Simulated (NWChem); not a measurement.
Geometry relaxation, with input and output: SnF₄ (part 1 of 4)

The run: geometry relaxation of SnF₄, SMILES [F][Sn]([F])([F])[F]. Method and program: HF/3-21G, RHF (NWChem 7.3.0).

The geometry comes from this level: PBE0-D4/def2-TZVP.

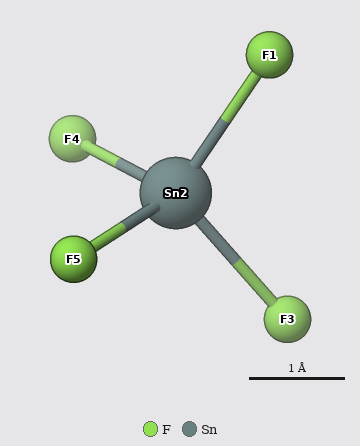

Fig. 1: The input geometry (ball-and-stick view, seen at a tilt; atoms are numbered from 1 in the order of the input). Sticks mark near contacts. Bond lengths as drawn: F–Sn 1.88 Å.

## Input
```
start f4sn
memory total 2200 mb
charge 0

geometry
   load format xyz f4sn.xyz
end

basis "ao basis" spherical bse
   F library 3-21G
   Sn library 3-21G
end

scf
   singlet
   rhf
   thresh 1e-07
   maxiter 80
   print low
end

driver
   maxiter 60
end

freq
   temp 2 298.15 573.15
end

task scf optimize
task scf frequencies
```

## File f4sn.xyz
```
5

F      0.130300    -0.871400     1.656700
Sn     0.009900    -0.014700    -0.008300
F     -1.285400     1.340000     0.078100
F     -0.477600    -1.263800    -1.320800
F      1.672500     0.736200    -0.447200
```

Run on 1 thread of AMD EPYC (Zen 5), 32 GiB of memory available, shared host.

Launched with:
```bash
nwchem f4sn.nw > f4sn.out
```

## Log
```
Northwest Computational Chemistry Package (NWChem) 7.3.0
             --------------------------------------------------------

           Job information
           ---------------

    nwchem branch   = 7.3.0
    use scalapack   = T
    input           = f4sn.nw
    prefix          = f4sn.
    data base       = ./f4sn.db
    status          = startup
    nproc           =        1

           Memory information
           ------------------

    heap     =     72089600 doubles =      550.0 Mbytes
    stack    =     72089597 doubles =      550.0 Mbytes
    global   =    144179200 doubles =     1100.0 Mbytes (distinct from heap & stack)
    total    =    288358397 doubles =     2200.0 Mbytes
    verify   = yes
    hardfail = no

           Directory information
           ---------------------

  0 permanent = .
  0 scratch   = .

                                NWChem Input Module
                                -------------------

 Scaling coordinates for geometry "geometry" by  1.889725989
 (inverse scale =  0.529177249)

 C1  symmetry detected

          ------
          auto-z
          ------
  Looking for out-of-plane bends
  no constraints, skipping    0.0000000000000000
  no constraints, skipping    0.0000000000000000

                             Geometry "geometry" -> ""
                             -------------------------

 Output coordinates in angstroms (scale by  1.889725989 to convert to a.u.)

  No.       Tag          Charge          X              Y              Z
 ---- ---------------- ---------- -------------- -------------- --------------
    1 F                    9.0000     1.49698243    -1.01101609    -0.50744971
    2 Sn                  50.0000    -0.00002271    -0.00001731     0.00000780
    3 F                    9.0000    -1.37760334    -1.15241355     0.54290156
    4 F                    9.0000    -0.58279034     1.02928608    -1.45652223
    5 F                    9.0000     0.46353741     1.13423973     1.42102706

      Atomic Mass
      -----------

      F                 18.998400
      Sn               117.901800

 Effective nuclear repulsion energy (a.u.)     591.5859636919

            Nuclear Dipole moment (a.u.)
            ----------------------------
        X                 Y               Z
 ---------------- ---------------- ----------------
    -0.0000000000     0.0000000000     0.0000000000

                                Z-matrix (autoz)
                                --------

 Units are Angstrom for bonds and degrees for angles

      Type          Name      I     J     K     L     M      Value
      ----------- --------  ----- ----- ----- ----- ----- ----------
    1 Stretch                  1     2                       1.87634
    2 Stretch                  2     3                       1.87629
    3 Stretch                  2     4                       1.87632
    4 Stretch                  2     5                       1.87636
    5 Bend                     1     2     3               109.45650
    6 Bend                     1     2     4               109.47756
    7 Bend                     1     2     5               109.47682
    8 Bend                     3     2     4               109.48140
    9 Bend                     3     2     5               109.48346
   10 Bend                     4     2     5               109.45159

            XYZ format geometry
            -------------------
     5
 geometry
 F                     1.49698243    -1.01101609    -0.50744971
 Sn                   -0.00002271    -0.00001731     0.00000780
 F                    -1.37760334    -1.15241355     0.54290156
 F                    -0.58279034     1.02928608    -1.45652223
 F                     0.46353741     1.13423973     1.42102706

 ==============================================================================
                                internuclear distances
 ------------------------------------------------------------------------------
       center one      |      center two      | atomic units |  angstroms
 ------------------------------------------------------------------------------
    2 Sn               |   1 F                |     3.54577  |     1.87634
    3 F                |   2 Sn               |     3.54568  |     1.87629
    4 F                |   2 Sn               |     3.54572  |     1.87632
    5 F                |   2 Sn               |     3.54580  |     1.87636
 ------------------------------------------------------------------------------
                         number of included internuclear distances:          4
 ==============================================================================

 ==============================================================================
                                 internuclear angles
 ------------------------------------------------------------------------------
        center 1       |       center 2       |       center 3       |  degrees
 ------------------------------------------------------------------------------
    1 F                |   2 Sn               |   3 F                |   109.46
    1 F                |   2 Sn               |   4 F                |   109.48
    1 F                |   2 Sn               |   5 F                |   109.48
    3 F                |   2 Sn               |   4 F                |   109.48
    3 F                |   2 Sn               |   5 F                |   109.48
    4 F                |   2 Sn               |   5 F                |   109.45
 ------------------------------------------------------------------------------
                            number of included internuclear angles:          6
 ==============================================================================

                      Basis "ao basis" -> "" (spherical)
                      -----
  [basis functions not shown]

 Summary of "ao basis" -> "" (spherical)
 ------------------------------------------------------------------------------
       Tag                 Description            Shells   Functions and Types
 ---------------- ------------------------------  ------  ---------------------
 F                           3-21G                   5        9   3s2p
 Sn                          3-21G                  13       31   6s5p2d

                           NWChem Geometry Optimization
                           ----------------------------

  no constraints, skipping    0.0000000000000000
 maximum gradient threshold         (gmax) =   0.000450
 rms gradient threshold             (grms) =   0.000300
 maximum cartesian step threshold   (xmax) =   0.001800
 rms cartesian step threshold       (xrms) =   0.001200
 fixed trust radius                (trust) =   0.300000
 maximum step size to saddle      (sadstp) =   0.100000
 energy precision                  (eprec) =   1.0D-07
 maximum number of steps          (nptopt) =   60
 initial hessian option           (inhess) =    0
 line search option               (linopt) =    1
 hessian update option            (modupd) =    1
 saddle point option              (modsad) =    0
 initial eigen-mode to follow     (moddir) =    0
 initial variable to follow       (vardir) =    0
 follow first negative mode     (firstneg) =    T
 apply conjugacy                    (opcg) =    F
 source of zmatrix                         =   autoz

          -------------------
          Energy Minimization
          -------------------

 Names of Z-matrix variables
    1              2              3              4              5
    6              7              8              9             10

 Variables with the same non-blank name are constrained to be equal

 Using diagonal initial Hessian
 Scaling for Hessian diagonals: bonds = 1.00  angles = 0.25  torsions = 0.10

          --------
          Step   0
          --------

                         Geometry "geometry" -> "geometry"
                         ---------------------------------

 Output coordinates in angstroms (scale by  1.889725989 to convert to a.u.)

  No.       Tag          Charge          X              Y              Z
 ---- ---------------- ---------- -------------- -------------- --------------
    1 F                    9.0000     1.49698243    -1.01101609    -0.50744971
    2 Sn                  50.0000    -0.00002271    -0.00001731     0.00000780
    3 F                    9.0000    -1.37760334    -1.15241355     0.54290156
    4 F                    9.0000    -0.58279034     1.02928608    -1.45652223
    5 F                    9.0000     0.46353741     1.13423973     1.42102706

      Atomic Mass
      -----------

      F                 18.998400
      Sn               117.901800

 Effective nuclear repulsion energy (a.u.)     591.5859636919

            Nuclear Dipole moment (a.u.)
            ----------------------------
        X                 Y               Z
 ---------------- ---------------- ----------------
    -0.0000000000     0.0000000000     0.0000000000

                                 NWChem SCF Module
                                 -----------------

  ao basis        = "ao basis"
  functions       =    67
  atoms           =     5
  closed shells   =    43
  open shells     =     0
  charge          =   0.00
  wavefunction    = RHF
  input vectors   = atomic
  output vectors  = ./f4sn.movecs
  use symmetry    = F
  symmetry adapt  = F

 Forming initial guess at       0.0s

 Starting SCF solution at       0.2s

       Final RHF  results
       ------------------

         Total SCF energy =  -6392.031031802597
      One-electron energy = -10005.329305339717
      Two-electron energy =   3021.712309845192
 Nuclear repulsion energy =    591.585963691929

        Time for solution =      2.9s

                              NWChem Gradients Module
                              -----------------------

                         RHF ENERGY GRADIENTS

    atom               coordinates                        gradient
                 x          y          z           x          y          z
   1 F       2.828887  -1.910543  -0.958941    0.011475  -0.007758  -0.003890
   2 Sn     -0.000043  -0.000033   0.000015   -0.000039  -0.000024  -0.000008
   3 F      -2.603293  -2.177746   1.025935   -0.010535  -0.008826   0.004151
   4 F      -1.101314   1.945069  -2.752428   -0.004459   0.007893  -0.011150
   5 F       0.875959   2.143402   2.685352    0.003558   0.008715   0.010897

  no constraints, skipping    0.0000000000000000

@ ---- ---------------- -------- -------- -------- -------- -------- --------
@    0   -6392.03103180  0.0D+00  0.01440  0.00909  0.00000  0.00000      3.8

                                Z-matrix (autoz)
                                --------

 Units are Angstrom for bonds and degrees for angles

      Type          Name      I     J     K     L     M      Value     Gradient
      ----------- --------  ----- ----- ----- ----- ----- ---------- ----------
    1 Stretch                  1     2                       1.87634    0.01439
    2 Stretch                  2     3                       1.87629    0.01436
    3 Stretch                  2     4                       1.87632    0.01437
    4 Stretch                  2     5                       1.87636    0.01440
    5 Bend                     1     2     3               109.45650   -0.00001
    6 Bend                     1     2     4               109.47756    0.00000
    7 Bend                     1     2     5               109.47682    0.00000
    8 Bend                     3     2     4               109.48140    0.00001
    9 Bend                     3     2     5               109.48346    0.00001
   10 Bend                     4     2     5               109.45159   -0.00002

  no constraints, skipping    0.0000000000000000
  no constraints, skipping    0.0000000000000000
  no constraints, skipping    0.0000000000000000
  no constraints, skipping    0.0000000000000000
                                 NWChem SCF Module
                                 -----------------

  ao basis        = "ao basis"
  functions       =    67
  atoms           =     5
  closed shells   =    43
  open shells     =     0
  charge          =   0.00
  wavefunction    = RHF
  input vectors   = ./f4sn.movecs
  output vectors  = ./f4sn.movecs
  use symmetry    = F
  symmetry adapt  = F

 Forming initial guess at       3.8s

 Starting SCF solution at       3.8s

       Final RHF  results
       ------------------

         Total SCF energy =  -6392.032094268826
      One-electron energy = -10016.459255788355
      Two-electron energy =   3027.344503483848
 Nuclear repulsion energy =    597.082658035681

        Time for solution =      2.7s

 Line search:
     step= 1.00 grad=-1.9D-03 hess= 8.1D-04 energy=  -6392.032094 mode=downhill
 new step= 1.15                   predicted energy=  -6392.032113
  no constraints, skipping    0.0000000000000000
  no constraints, skipping    0.0000000000000000
  no constraints, skipping    0.0000000000000000
  no constraints, skipping    0.0000000000000000

          --------
          Step   1
          --------

                         Geometry "geometry" -> "geometry"
                         ---------------------------------

 Output coordinates in angstroms (scale by  1.889725989 to convert to a.u.)

  No.       Tag          Charge          X              Y              Z
 ---- ---------------- ---------- -------------- -------------- --------------
    1 F                    9.0000     1.48115224    -1.00022625    -0.50208093
    2 Sn                  50.0000     0.00000555     0.00000387    -0.00000057
    3 F                    9.0000    -1.36304353    -1.14011336     0.53717517
    4 F                    9.0000    -0.57663947     1.01830056    -1.44114265
    5 F                    9.0000     0.45862866     1.12211403     1.40601345

      Atomic Mass
      -----------

      F                 18.998400
      Sn               117.901800

 Effective nuclear repulsion energy (a.u.)     597.9262990451

            Nuclear Dipole moment (a.u.)
            ----------------------------
        X                 Y               Z
 ---------------- ---------------- ----------------
     0.0021891584     0.0016413703    -0.0006480887

                                 NWChem SCF Module
                                 -----------------

  ao basis        = "ao basis"
  functions       =    67
  atoms           =     5
  closed shells   =    43
  open shells     =     0
  charge          =   0.00
  wavefunction    = RHF
  input vectors   = ./f4sn.movecs
  output vectors  = ./f4sn.movecs
  use symmetry    = F
  symmetry adapt  = F

 Forming initial guess at       6.6s

 Starting SCF solution at       6.6s

       Final RHF  results
       ------------------

         Total SCF energy =  -6392.032107742139
      One-electron energy = -10018.167665028288
      Two-electron energy =   3028.209258241011
 Nuclear repulsion energy =    597.926299045137

        Time for solution =      2.2s

                              NWChem Gradients Module
                              -----------------------

                         RHF ENERGY GRADIENTS

    atom               coordinates                        gradient
                 x          y          z           x          y          z
   1 F       2.798972  -1.890154  -0.948795   -0.000273   0.000178   0.000093
   2 Sn      0.000010   0.000007  -0.000001   -0.000005  -0.000004   0.000001
   3 F      -2.575779  -2.154502   1.015114    0.000254   0.000204  -0.000100
   4 F      -1.089691   1.924309  -2.723365    0.000108  -0.000180   0.000267
   5 F       0.866682   2.120488   2.656980   -0.000084  -0.000198  -0.000262

  no constraints, skipping    0.0000000000000000

  ---- ---------------- -------- -------- -------- -------- -------- --------
@    1   -6392.03210774 -1.1D-03  0.00034  0.00021  0.01942  0.02992      9.4
                                     ok       ok

                                Z-matrix (autoz)
                                --------

 Units are Angstrom for bonds and degrees for angles

      Type          Name      I     J     K     L     M      Value     Gradient
      ----------- --------  ----- ----- ----- ----- ----- ---------- ----------
    1 Stretch                  1     2                       1.85643   -0.00034
    2 Stretch                  2     3                       1.85643   -0.00034
    3 Stretch                  2     4                       1.85643   -0.00034
    4 Stretch                  2     5                       1.85643   -0.00034
    5 Bend                     1     2     3               109.46105   -0.00001
    6 Bend                     1     2     4               109.47612    0.00000
    7 Bend                     1     2     5               109.47531    0.00000
    8 Bend                     3     2     4               109.47741    0.00001
    9 Bend                     3     2     5               109.47842    0.00001
   10 Bend                     4     2     5               109.45901   -0.00001

  no constraints, skipping    0.0000000000000000
  no constraints, skipping    0.0000000000000000
  no constraints, skipping    0.0000000000000000
                                 NWChem SCF Module
                                 -----------------
```

Cost: the NWChem run behind this (5 atoms in its input) took 20 s on one thread of AMD EPYC 9R45 (Zen 5). The machine was shared with other jobs.
